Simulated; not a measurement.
**Single-point calculation of SiH2O2**

System: SiH2O2.
Method: RPA (PBE)/aug-pcseg-1, RKS.

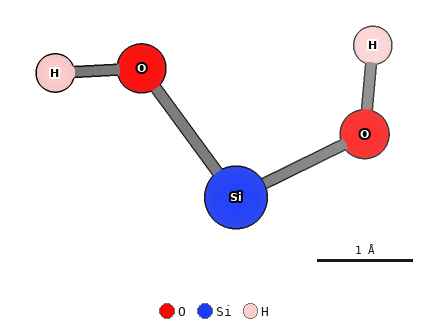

The structure as given in the input (ball-and-stick view, seen at an oblique angle). Bond lengths as drawn: H–O 0.95 to 0.97 Å and O–Si 1.61 to 1.68 Å.

### Input file
```yaml
crystal:
  periodic: [false, false, false]
  atoms:
    - symbol: O
      position_ang: [1.730940, 0.930810, 0.908980]
    - symbol: Si
      position_ang: [1.591470, 0.124990, 2.291580]
    - symbol: O
      position_ang: [0.199020, -0.760380, 1.958350]
    - symbol: H
      position_ang: [1.120000, 0.836510, 0.165080]
    - symbol: H
      position_ang: [-0.169960, -1.367640, 2.590670]
basis:
  gaussian: {orbitals: aug-pcseg-1.json}
hamiltonian: {xc: {name: PBE}}
correlation: {method: rpa, frozen_orbitals: {H: 0, O: 1, Si: 5}}
```

Hardware: 1 thread of Intel Xeon @ 2.70GHz, 189 GiB of memory available, shared host.

Run as:
```bash
dft run run.yaml --threads 1 --pin off --max-ram 2610MiB --events-out events.jsonl --progress --plain --runs-dir runs
```

### Log
```
Functional definition: PBE
  name "PBE"
  parameter kappa = 0.804
  parameter beta = 0.06672455060314922
  exchange = pbe_x(kappa = kappa, mu = beta*pi^2/3)
  correlation = pbe_c(beta = beta)
887 factors; integrals over basis functions are off by at most 8.7e-4 eV
mean field evaluation 1: about -11983.7347 eV, gradient 8.6e1 eV
mean field evaluation 2: about -11983.7343 eV, gradient 8.6e1 eV
mean field evaluation 4: about -11996.0326 eV, gradient 1.5e1 eV
mean field evaluation 8: about -11996.7104 eV, gradient 8.1e-1 eV
mean field evaluation 16: about -11996.7112 eV, gradient 8.8e-5 eV
mean field evaluation 32: about -11934.0212 eV, gradient 6.9e1 eV
mean field -11996.71121964 eV, -440.8710056589 hartree, gradient 1.5e-6 eV, S^2 0.000000; 0 other end points of the search recorded, 0 dependent functions left out
7 core orbitals not correlated: weight in the atoms' cores, before any rotation towards them, 1.000 or more for the frozen orbitals, at most 0.000 for the correlated occupied ones
reference -11967.55249129 eV, -439.7994421564 hartree; 9, 9 occupied and 75, 75 virtual orbitals, 887 factors
Total energy: -11987.36763931 eV, -440.5276354149 hartree
```

### Key numbers

```json
{"quantity": "outcome", "value": "converged"}
{"quantity": "total energy", "value": "−440.527635 hartree"}
{"quantity": "SCF energy", "value": "−440.871008 hartree"}
{"quantity": "correlation energy", "value": "−0.728193 hartree"}
{"quantity": "basis functions", "value": "91"}
{"quantity": "SCF solution under orbital rotations", "value": "stable"}
{"quantity": "wall time", "value": "3.3 s"}
{"quantity": "peak memory", "value": "0.15 GiB"}
```
